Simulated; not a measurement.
**TiH₂ClO₂F: molecular dynamics (part 1 of 2)**

The run: molecular dynamics of TiH₂ClO₂F. Method and program: RKS PBE/def2-SVP.

It belongs to a series of runs on one base structure; here: dynamics from the start. Figures and captions count atoms from 1; the log counts them from 0 in places.

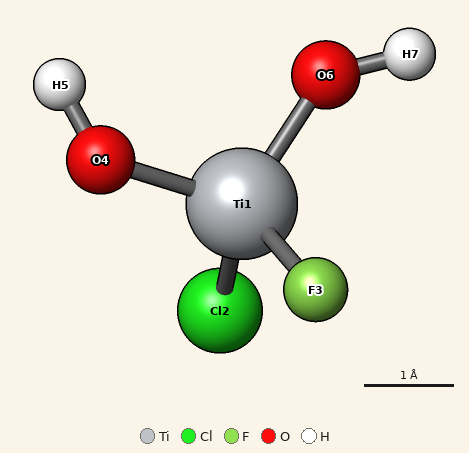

*The structure as given in the input (ball-and-stick view, seen at a tilt; atoms are numbered from 1 in the order of the input). Sticks mark near contacts.*

Bond lengths as drawn: Cl–Ti 2.22 Å, F–Ti 1.76 Å, H–O 0.97 Å and O–Ti 1.77 to 1.78 Å.

Input:
```yaml
crystal:
  periodic: [false, false, false]
  atoms:
    - { symbol: Ti, position_ang: [-0.107901, 0.007464, 0.103203] }
    - { symbol: Cl, position_ang: [0.072972, 0.268824, 2.302944] }
    - { symbol: F, position_ang: [1.493195, -0.222974, -0.577769] }
    - { symbol: O, position_ang: [-0.862736, 1.445394, -0.631498] }
    - { symbol: H, position_ang: [-1.791584, 1.582312, -0.8921] }
    - { symbol: O, position_ang: [-1.124371, -1.410029, -0.22555] }
    - { symbol: H, position_ang: [-0.983575, -2.367391, -0.32613] }
basis:
  gaussian: { orbitals: def2-SVP }
hamiltonian:
  xc: pbe
md:
  timestep: 0.25
  n_steps: 166
  ensemble: nve
  temperature: 400.0
  initial_velocities: maxwell_boltzmann
  seed: 140553
```

Machine: 2 threads of Arm Neoverse V2, 24 GiB of memory available, shared host.

Command:
```bash
dft run input.yaml --threads 2 --pin off --max-ram 3072MiB --backend cpu --events-out ev --progress --plain --runs-dir out
```

Output:
```
Engine: dft, aarch64-unknown-linux-gnu
Functional definition: PBE
  parameter kappa = 0.804
  parameter beta = 0.06672455060314922
  exchange = pbe_x(kappa = kappa, mu = beta*pi^2/3)
  correlation = pbe_c(beta = beta)
1125 factors; their error is unknown
mean field evaluation 1: about -42445.1633 eV, gradient 8.8e1 eV
mean field evaluation 2: about -42000.4153 eV, gradient 4.4e2 eV
mean field evaluation 4: about -42446.9641 eV, gradient 7.7e1 eV
mean field evaluation 8: about -42458.6846 eV, gradient 1.1e0 eV
mean field evaluation 16: about -42458.6481 eV, gradient 1.2e-3 eV
mean field -42458.64807562 eV, -1560.3265372738 hartree, gradient 2.8e-5 eV, S^2 0.000000; 0 other end points of the search recorded, 0 dependent functions left out
the calculation of the forces begins
reference -42458.64818083 eV, -1560.3265411403 hartree; 33, 33 occupied and 68, 68 virtual orbitals, 1125 factors
md step     0: t =     0.00 fs  T =   400.0 K  F+E_penalty+E_count = -42458.64807562 eV  E_kin = 0.258520 eV  conserved = -42458.38955562 eV  (30 SCF iters)
these checks for a lower state are left out or cut short: starts, cluster_reference, orbital_swaps, neighbouring_geometries, increment
1125 factors; their error is unknown
mean field -42458.64638161 eV, -1560.3264750200 hartree, gradient 9.8e-6 eV, S^2 0.000000; 0 other end points of the search recorded, 0 dependent functions left out
the calculation of the forces begins
reference -42458.64648681 eV, -1560.3264788860 hartree; 33, 33 occupied and 68, 68 virtual orbitals, 1125 factors
md step     1: t =     0.25 fs  T =   397.4 K  F+E_penalty+E_count = -42458.64638161 eV  E_kin = 0.256838 eV  conserved = -42458.38954350 eV  (32 SCF iters)
[... from here on the SCF iterations and repeated set-up lines of each step are left out, up to the last step ...]
md step     2: t =     0.50 fs  T =   390.0 K  F+E_penalty+E_count = -42458.64154125 eV  E_kin = 0.252033 eV  conserved = -42458.38950775 eV  (32 SCF iters)
md step     3: t =     0.75 fs  T =   378.6 K  F+E_penalty+E_count = -42458.63412380 eV  E_kin = 0.244670 eV  conserved = -42458.38945351 eV  (32 SCF iters)
md step     4: t =     1.00 fs  T =   364.5 K  F+E_penalty+E_count = -42458.62499213 eV  E_kin = 0.235604 eV  conserved = -42458.38938770 eV  (32 SCF iters)
md step     5: t =     1.25 fs  T =   349.5 K  F+E_penalty+E_count = -42458.61519164 eV  E_kin = 0.225873 eV  conserved = -42458.38931875 eV  (32 SCF iters)
md step     6: t =     1.50 fs  T =   335.1 K  F+E_penalty+E_count = -42458.60582033 eV  E_kin = 0.216566 eV  conserved = -42458.38925482 eV  (32 SCF iters)
md step     7: t =     1.75 fs  T =   322.9 K  F+E_penalty+E_count = -42458.59789760 eV  E_kin = 0.208694 eV  conserved = -42458.38920338 eV  (32 SCF iters)
md step     8: t =     2.00 fs  T =   314.2 K  F+E_penalty+E_count = -42458.59224522 eV  E_kin = 0.203075 eV  conserved = -42458.38917014 eV  (32 SCF iters)
md step     9: t =     2.25 fs  T =   309.8 K  F+E_penalty+E_count = -42458.58939631 eV  E_kin = 0.200238 eV  conserved = -42458.38915834 eV  (32 SCF iters)
md step    10: t =     2.50 fs  T =   310.0 K  F+E_penalty+E_count = -42458.58954345 eV  E_kin = 0.200375 eV  conserved = -42458.38916836 eV  (32 SCF iters)
md step    11: t =     2.75 fs  T =   314.6 K  F+E_penalty+E_count = -42458.59253116 eV  E_kin = 0.203333 eV  conserved = -42458.38919797 eV  (32 SCF iters)
md step    12: t =     3.00 fs  T =   322.8 K  F+E_penalty+E_count = -42458.59789026 eV  E_kin = 0.208648 eV  conserved = -42458.38924271 eV  (32 SCF iters)
md step    13: t =     3.25 fs  T =   333.6 K  F+E_penalty+E_count = -42458.60490610 eV  E_kin = 0.215609 eV  conserved = -42458.38929720 eV  (32 SCF iters)
md step    14: t =     3.50 fs  T =   345.6 K  F+E_penalty+E_count = -42458.61270633 eV  E_kin = 0.223351 eV  conserved = -42458.38935535 eV  (32 SCF iters)
md step    15: t =     3.75 fs  T =   357.3 K  F+E_penalty+E_count = -42458.62035716 eV  E_kin = 0.230946 eV  conserved = -42458.38941141 eV  (32 SCF iters)
md step    16: t =     4.00 fs  T =   367.5 K  F+E_penalty+E_count = -42458.62695639 eV  E_kin = 0.237496 eV  conserved = -42458.38946043 eV  (32 SCF iters)
md step    17: t =     4.25 fs  T =   374.8 K  F+E_penalty+E_count = -42458.63171639 eV  E_kin = 0.242219 eV  conserved = -42458.38949771 eV  (32 SCF iters)
md step    18: t =     4.50 fs  T =   378.3 K  F+E_penalty+E_count = -42458.63403707 eV  E_kin = 0.244517 eV  conserved = -42458.38952020 eV  (31 SCF iters)
md step    19: t =     4.75 fs  T =   377.6 K  F+E_penalty+E_count = -42458.63356239 eV  E_kin = 0.244038 eV  conserved = -42458.38952434 eV  (32 SCF iters)
md step    20: t =     5.00 fs  T =   372.5 K  F+E_penalty+E_count = -42458.63022680 eV  E_kin = 0.240718 eV  conserved = -42458.38950883 eV  (32 SCF iters)
md step    21: t =     5.25 fs  T =   363.3 K  F+E_penalty+E_count = -42458.62427902 eV  E_kin = 0.234805 eV  conserved = -42458.38947360 eV  (32 SCF iters)
md step    22: t =     5.50 fs  T =   351.0 K  F+E_penalty+E_count = -42458.61628097 eV  E_kin = 0.226860 eV  conserved = -42458.38942076 eV  (32 SCF iters)
md step    23: t =     5.75 fs  T =   336.9 K  F+E_penalty+E_count = -42458.60707096 eV  E_kin = 0.217716 eV  conserved = -42458.38935500 eV  (32 SCF iters)
md step    24: t =     6.00 fs  T =   322.5 K  F+E_penalty+E_count = -42458.59768484 eV  E_kin = 0.208401 eV  conserved = -42458.38928430 eV  (32 SCF iters)
md step    25: t =     6.25 fs  T =   309.5 K  F+E_penalty+E_count = -42458.58923300 eV  E_kin = 0.200015 eV  conserved = -42458.38921830 eV  (32 SCF iters)
md step    26: t =     6.50 fs  T =   299.5 K  F+E_penalty+E_count = -42458.58274701 eV  E_kin = 0.193580 eV  conserved = -42458.38916729 eV  (32 SCF iters)
md step    27: t =     6.75 fs  T =   293.8 K  F+E_penalty+E_count = -42458.57901798 eV  E_kin = 0.189877 eV  conserved = -42458.38914069 eV  (32 SCF iters)
md step    28: t =     7.00 fs  T =   292.9 K  F+E_penalty+E_count = -42458.57845643 eV  E_kin = 0.189313 eV  conserved = -42458.38914379 eV  (32 SCF iters)
md step    29: t =     7.25 fs  T =   296.8 K  F+E_penalty+E_count = -42458.58100965 eV  E_kin = 0.191833 eV  conserved = -42458.38917703 eV  (32 SCF iters)
md step    30: t =     7.50 fs  T =   304.7 K  F+E_penalty+E_count = -42458.58615580 eV  E_kin = 0.196920 eV  conserved = -42458.38923565 eV  (32 SCF iters)
md step    31: t =     7.75 fs  T =   315.1 K  F+E_penalty+E_count = -42458.59297944 eV  E_kin = 0.203669 eV  conserved = -42458.38931013 eV  (32 SCF iters)
md step    32: t =     8.00 fs  T =   326.4 K  F+E_penalty+E_count = -42458.60031542 eV  E_kin = 0.210926 eV  conserved = -42458.38938901 eV  (32 SCF iters)
md step    33: t =     8.25 fs  T =   336.5 K  F+E_penalty+E_count = -42458.60692831 eV  E_kin = 0.217468 eV  conserved = -42458.38946062 eV  (32 SCF iters)
md step    34: t =     8.50 fs  T =   343.8 K  F+E_penalty+E_count = -42458.61169469 eV  E_kin = 0.222179 eV  conserved = -42458.38951520 eV  (32 SCF iters)
md step    35: t =     8.75 fs  T =   346.9 K  F+E_penalty+E_count = -42458.61375658 eV  E_kin = 0.224210 eV  conserved = -42458.38954619 eV  (32 SCF iters)
md step    36: t =     9.00 fs  T =   345.2 K  F+E_penalty+E_count = -42458.61262586 eV  E_kin = 0.223075 eV  conserved = -42458.38955064 eV  (32 SCF iters)
md step    37: t =     9.25 fs  T =   338.4 K  F+E_penalty+E_count = -42458.60823163 eV  E_kin = 0.218702 eV  conserved = -42458.38952940 eV  (32 SCF iters)
md step    38: t =     9.50 fs  T =   327.1 K  F+E_penalty+E_count = -42458.60091050 eV  E_kin = 0.211424 eV  conserved = -42458.38948611 eV  (31 SCF iters)
md step    39: t =     9.75 fs  T =   312.4 K  F+E_penalty+E_count = -42458.59134927 eV  E_kin = 0.201922 eV  conserved = -42458.38942687 eV  (32 SCF iters)
md step    40: t =    10.00 fs  T =   295.7 K  F+E_penalty+E_count = -42458.58048907 eV  E_kin = 0.191130 eV  conserved = -42458.38935912 eV  (32 SCF iters)
md step    41: t =    10.25 fs  T =   278.7 K  F+E_penalty+E_count = -42458.56940555 eV  E_kin = 0.180114 eV  conserved = -42458.38929143 eV  (32 SCF iters)
md step    42: t =    10.50 fs  T =   263.0 K  F+E_penalty+E_count = -42458.55917654 eV  E_kin = 0.169945 eV  conserved = -42458.38923166 eV  (32 SCF iters)
md step    43: t =    10.75 fs  T =   250.0 K  F+E_penalty+E_count = -42458.55075546 eV  E_kin = 0.161569 eV  conserved = -42458.38918658 eV  (32 SCF iters)
md step    44: t =    11.00 fs  T =   240.9 K  F+E_penalty+E_count = -42458.54486316 eV  E_kin = 0.155702 eV  conserved = -42458.38916092 eV  (32 SCF iters)
md step    45: t =    11.25 fs  T =   236.4 K  F+E_penalty+E_count = -42458.54191222 eV  E_kin = 0.152755 eV  conserved = -42458.38915680 eV  (32 SCF iters)
md step    46: t =    11.50 fs  T =   236.4 K  F+E_penalty+E_count = -42458.54197213 eV  E_kin = 0.152798 eV  conserved = -42458.38917363 eV  (32 SCF iters)
md step    47: t =    11.75 fs  T =   240.7 K  F+E_penalty+E_count = -42458.54477724 eV  E_kin = 0.155569 eV  conserved = -42458.38920848 eV  (32 SCF iters)
md step    48: t =    12.00 fs  T =   248.4 K  F+E_penalty+E_count = -42458.54977276 eV  E_kin = 0.160516 eV  conserved = -42458.38925661 eV  (32 SCF iters)
md step    49: t =    12.25 fs  T =   258.2 K  F+E_penalty+E_count = -42458.55618871 eV  E_kin = 0.166876 eV  conserved = -42458.38931242 eV  (32 SCF iters)
md step    50: t =    12.50 fs  T =   268.9 K  F+E_penalty+E_count = -42458.56312947 eV  E_kin = 0.173759 eV  conserved = -42458.38937008 eV  (32 SCF iters)
md step    51: t =    12.75 fs  T =   278.9 K  F+E_penalty+E_count = -42458.56966723 eV  E_kin = 0.180243 eV  conserved = -42458.38942415 eV  (32 SCF iters)
md step    52: t =    13.00 fs  T =   287.0 K  F+E_penalty+E_count = -42458.57493105 eV  E_kin = 0.185461 eV  conserved = -42458.38946991 eV  (32 SCF iters)
md step    53: t =    13.25 fs  T =   291.9 K  F+E_penalty+E_count = -42458.57818600 eV  E_kin = 0.188683 eV  conserved = -42458.38950287 eV  (32 SCF iters)
md step    54: t =    13.50 fs  T =   293.0 K  F+E_penalty+E_count = -42458.57890251 eV  E_kin = 0.189383 eV  conserved = -42458.38951971 eV  (32 SCF iters)
md step    55: t =    13.75 fs  T =   289.8 K  F+E_penalty+E_count = -42458.57681188 eV  E_kin = 0.187294 eV  conserved = -42458.38951785 eV  (32 SCF iters)
md step    56: t =    14.00 fs  T =   282.3 K  F+E_penalty+E_count = -42458.57194694 eV  E_kin = 0.182451 eV  conserved = -42458.38949593 eV  (32 SCF iters)
md step    57: t =    14.25 fs  T =   271.1 K  F+E_penalty+E_count = -42458.56466113 eV  E_kin = 0.175207 eV  conserved = -42458.38945450 eV  (33 SCF iters)
md step    58: t =    14.50 fs  T =   257.2 K  F+E_penalty+E_count = -42458.55561696 eV  E_kin = 0.166221 eV  conserved = -42458.38939641 eV  (31 SCF iters)
md step    59: t =    14.75 fs  T =   242.0 K  F+E_penalty+E_count = -42458.54573581 eV  E_kin = 0.156408 eV  conserved = -42458.38932783 eV  (34 SCF iters)
md step    60: t =    15.00 fs  T =   227.2 K  F+E_penalty+E_count = -42458.53610148 eV  E_kin = 0.146844 eV  conserved = -42458.38925724 eV  (34 SCF iters)
md step    61: t =    15.25 fs  T =   214.5 K  F+E_penalty+E_count = -42458.52782413 eV  E_kin = 0.138629 eV  conserved = -42458.38919500 eV  (34 SCF iters)
md step    62: t =    15.50 fs  T =   205.4 K  F+E_penalty+E_count = -42458.52187839 eV  E_kin = 0.132727 eV  conserved = -42458.38915141 eV  (33 SCF iters)
md step    63: t =    15.75 fs  T =   200.9 K  F+E_penalty+E_count = -42458.51894389 eV  E_kin = 0.129809 eV  conserved = -42458.38913451 eV  (33 SCF iters)
md step    64: t =    16.00 fs  T =   201.4 K  F+E_penalty+E_count = -42458.51928168 eV  E_kin = 0.130134 eV  conserved = -42458.38914813 eV  (33 SCF iters)
md step    65: t =    16.25 fs  T =   206.5 K  F+E_penalty+E_count = -42458.52267627 eV  E_kin = 0.133486 eV  conserved = -42458.38919074 eV  (33 SCF iters)
md step    66: t =    16.50 fs  T =   215.4 K  F+E_penalty+E_count = -42458.52845958 eV  E_kin = 0.139204 eV  conserved = -42458.38925572 eV  (33 SCF iters)
md step    67: t =    16.75 fs  T =   226.3 K  F+E_penalty+E_count = -42458.53561393 eV  E_kin = 0.146281 eV  conserved = -42458.38933290 eV  (33 SCF iters)
md step    68: t =    17.00 fs  T =   237.5 K  F+E_penalty+E_count = -42458.54293127 eV  E_kin = 0.153521 eV  conserved = -42458.38941016 eV  (33 SCF iters)
md step    69: t =    17.25 fs  T =   247.1 K  F+E_penalty+E_count = -42458.54919795 eV  E_kin = 0.159721 eV  conserved = -42458.38947659 eV  (33 SCF iters)
md step    70: t =    17.50 fs  T =   253.5 K  F+E_penalty+E_count = -42458.55336769 eV  E_kin = 0.163844 eV  conserved = -42458.38952359 eV  (33 SCF iters)
md step    71: t =    17.75 fs  T =   255.5 K  F+E_penalty+E_count = -42458.55469791 eV  E_kin = 0.165152 eV  conserved = -42458.38954596 eV  (33 SCF iters)
md step    72: t =    18.00 fs  T =   252.7 K  F+E_penalty+E_count = -42458.55283315 eV  E_kin = 0.163291 eV  conserved = -42458.38954216 eV  (33 SCF iters)
md step    73: t =    18.25 fs  T =   245.0 K  F+E_penalty+E_count = -42458.54783175 eV  E_kin = 0.158318 eV  conserved = -42458.38951392 eV  (33 SCF iters)
md step    74: t =    18.50 fs  T =   233.1 K  F+E_penalty+E_count = -42458.54014002 eV  E_kin = 0.150674 eV  conserved = -42458.38946568 eV  (33 SCF iters)
md step    75: t =    18.75 fs  T =   218.3 K  F+E_penalty+E_count = -42458.53052300 eV  E_kin = 0.141119 eV  conserved = -42458.38940388 eV  (33 SCF iters)
md step    76: t =    19.00 fs  T =   202.1 K  F+E_penalty+E_count = -42458.51996275 eV  E_kin = 0.130627 eV  conserved = -42458.38933600 eV  (33 SCF iters)
md step    77: t =    19.25 fs  T =   186.1 K  F+E_penalty+E_count = -42458.50953748 eV  E_kin = 0.120267 eV  conserved = -42458.38927038 eV  (31 SCF iters)
md step    78: t =    19.50 fs  T =   171.9 K  F+E_penalty+E_count = -42458.50029235 eV  E_kin = 0.111078 eV  conserved = -42458.38921446 eV  (33 SCF iters)
md step    79: t =    19.75 fs  T =   160.8 K  F+E_penalty+E_count = -42458.49311938 eV  E_kin = 0.103945 eV  conserved = -42458.38917446 eV  (33 SCF iters)
md step    80: t =    20.00 fs  T =   154.0 K  F+E_penalty+E_count = -42458.48865796 eV  E_kin = 0.099503 eV  conserved = -42458.38915449 eV  (33 SCF iters)
md step    81: t =    20.25 fs  T =   151.7 K  F+E_penalty+E_count = -42458.48722884 eV  E_kin = 0.098073 eV  conserved = -42458.38915610 eV  (26 SCF iters)
md step    82: t =    20.50 fs  T =   154.2 K  F+E_penalty+E_count = -42458.48880863 eV  E_kin = 0.099630 eV  conserved = -42458.38917822 eV  (26 SCF iters)
md step    83: t =    20.75 fs  T =   160.7 K  F+E_penalty+E_count = -42458.49304584 eV  E_kin = 0.103828 eV  conserved = -42458.38921751 eV  (34 SCF iters)
md step    84: t =    21.00 fs  T =   170.3 K  F+E_penalty+E_count = -42458.49931303 eV  E_kin = 0.110044 eV  conserved = -42458.38926903 eV  (34 SCF iters)
md step    85: t =    21.25 fs  T =   181.7 K  F+E_penalty+E_count = -42458.50678493 eV  E_kin = 0.117458 eV  conserved = -42458.38932703 eV  (33 SCF iters)
md step    86: t =    21.50 fs  T =   193.6 K  F+E_penalty+E_count = -42458.51453062 eV  E_kin = 0.125145 eV  conserved = -42458.38938559 eV  (33 SCF iters)
md step    87: t =    21.75 fs  T =   204.5 K  F+E_penalty+E_count = -42458.52160882 eV  E_kin = 0.132169 eV  conserved = -42458.38943935 eV  (33 SCF iters)
md step    88: t =    22.00 fs  T =   213.0 K  F+E_penalty+E_count = -42458.52715754 eV  E_kin = 0.137674 eV  conserved = -42458.38948309 eV  (33 SCF iters)
md step    89: t =    22.25 fs  T =   218.1 K  F+E_penalty+E_count = -42458.53047575 eV  E_kin = 0.140963 eV  conserved = -42458.38951270 eV  (33 SCF iters)
md step    90: t =    22.50 fs  T =   219.0 K  F+E_penalty+E_count = -42458.53109170 eV  E_kin = 0.141567 eV  conserved = -42458.38952478 eV  (33 SCF iters)
md step    91: t =    22.75 fs  T =   215.5 K  F+E_penalty+E_count = -42458.52881768 eV  E_kin = 0.139301 eV  conserved = -42458.38951700 eV  (34 SCF iters)
md step    92: t =    23.00 fs  T =   207.8 K  F+E_penalty+E_count = -42458.52378605 eV  E_kin = 0.134298 eV  conserved = -42458.38948852 eV  (34 SCF iters)
md step    93: t =    23.25 fs  T =   196.5 K  F+E_penalty+E_count = -42458.51645944 eV  E_kin = 0.127019 eV  conserved = -42458.38944069 eV  (34 SCF iters)
md step    94: t =    23.50 fs  T =   182.9 K  F+E_penalty+E_count = -42458.50760594 eV  E_kin = 0.118228 eV  conserved = -42458.38937746 eV  (34 SCF iters)
md step    95: t =    23.75 fs  T =   168.5 K  F+E_penalty+E_count = -42458.49823191 eV  E_kin = 0.108926 eV  conserved = -42458.38930610 eV  (34 SCF iters)
md step    96: t =    24.00 fs  T =   155.1 K  F+E_penalty+E_count = -42458.48946834 eV  E_kin = 0.100232 eV  conserved = -42458.38923598 eV  (31 SCF iters)
md step    97: t =    24.25 fs  T =   144.3 K  F+E_penalty+E_count = -42458.48242150 eV  E_kin = 0.093244 eV  conserved = -42458.38917774 eV  (34 SCF iters)
md step    98: t =    24.50 fs  T =   137.5 K  F+E_penalty+E_count = -42458.47800634 eV  E_kin = 0.088865 eV  conserved = -42458.38914123 eV  (34 SCF iters)
md step    99: t =    24.75 fs  T =   135.6 K  F+E_penalty+E_count = -42458.47679399 eV  E_kin = 0.087661 eV  conserved = -42458.38913331 eV  (33 SCF iters)
md step   100: t =    25.00 fs  T =   138.9 K  F+E_penalty+E_count = -42458.47890661 eV  E_kin = 0.089751 eV  conserved = -42458.38915607 eV  (33 SCF iters)
md step   101: t =    25.25 fs  T =   146.6 K  F+E_penalty+E_count = -42458.48398548 eV  E_kin = 0.094779 eV  conserved = -42458.38920625 eV  (33 SCF iters)
md step   102: t =    25.50 fs  T =   157.8 K  F+E_penalty+E_count = -42458.49124205 eV  E_kin = 0.101966 eV  conserved = -42458.38927583 eV  (33 SCF iters)
md step   103: t =    25.75 fs  T =   170.6 K  F+E_penalty+E_count = -42458.49958203 eV  E_kin = 0.110228 eV  conserved = -42458.38935401 eV  (33 SCF iters)
md step   104: t =    26.00 fs  T =   183.1 K  F+E_penalty+E_count = -42458.50777511 eV  E_kin = 0.118346 eV  conserved = -42458.38942882 eV  (33 SCF iters)
md step   105: t =    26.25 fs  T =   193.6 K  F+E_penalty+E_count = -42458.51463819 eV  E_kin = 0.125148 eV  conserved = -42458.38949013 eV  (33 SCF iters)
md step   106: t =    26.50 fs  T =   200.6 K  F+E_penalty+E_count = -42458.51919707 eV  E_kin = 0.129667 eV  conserved = -42458.38953044 eV  (33 SCF iters)
md step   107: t =    26.75 fs  T =   203.1 K  F+E_penalty+E_count = -42458.52080601 eV  E_kin = 0.131260 eV  conserved = -42458.38954575 eV  (33 SCF iters)
md step   108: t =    27.00 fs  T =   200.6 K  F+E_penalty+E_count = -42458.51921343 eV  E_kin = 0.129678 eV  conserved = -42458.38953549 eV  (33 SCF iters)
md step   109: t =    27.25 fs  T =   193.5 K  F+E_penalty+E_count = -42458.51457313 eV  E_kin = 0.125071 eV  conserved = -42458.38950210 eV  (33 SCF iters)
md step   110: t =    27.50 fs  T =   182.5 K  F+E_penalty+E_count = -42458.50740732 eV  E_kin = 0.117957 eV  conserved = -42458.38945043 eV  (33 SCF iters)
md step   111: t =    27.75 fs  T =   168.9 K  F+E_penalty+E_count = -42458.49853064 eV  E_kin = 0.109144 eV  conserved = -42458.38938705 eV  (33 SCF iters)
md step   112: t =    28.00 fs  T =   154.1 K  F+E_penalty+E_count = -42458.48894572 eV  E_kin = 0.099626 eV  conserved = -42458.38931946 eV  (33 SCF iters)
md step   113: t =    28.25 fs  T =   140.0 K  F+E_penalty+E_count = -42458.47972244 eV  E_kin = 0.090467 eV  conserved = -42458.38925580 eV  (33 SCF iters)
md step   114: t =    28.50 fs  T =   127.9 K  F+E_penalty+E_count = -42458.47187163 eV  E_kin = 0.082668 eV  conserved = -42458.38920322 eV  (33 SCF iters)
md step   115: t =    28.75 fs  T =   119.2 K  F+E_penalty+E_count = -42458.46622935 eV  E_kin = 0.077062 eV  conserved = -42458.38916759 eV  (31 SCF iters)
md step   116: t =    29.00 fs  T =   114.8 K  F+E_penalty+E_count = -42458.46336329 eV  E_kin = 0.074211 eV  conserved = -42458.38915259 eV  (26 SCF iters)
md step   117: t =    29.25 fs  T =   115.0 K  F+E_penalty+E_count = -42458.46351381 eV  E_kin = 0.074354 eV  conserved = -42458.38915942 eV  (26 SCF iters)
md step   118: t =    29.50 fs  T =   119.7 K  F+E_penalty+E_count = -42458.46657535 eV  E_kin = 0.077389 eV  conserved = -42458.38918639 eV  (26 SCF iters)
md step   119: t =    29.75 fs  T =   128.3 K  F+E_penalty+E_count = -42458.47212022 eV  E_kin = 0.082890 eV  conserved = -42458.38922984 eV  (34 SCF iters)
md step   120: t =    30.00 fs  T =   139.5 K  F+E_penalty+E_count = -42458.47945686 eV  E_kin = 0.090172 eV  conserved = -42458.38928452 eV  (33 SCF iters)
```

Run time: the PBE/def2-SVP dynamics run behind this (7 atoms in its input) took 5.5 min (wall time) on 2 threads of Arm Neoverse V2. The machine was shared with other jobs. The program was a development build.
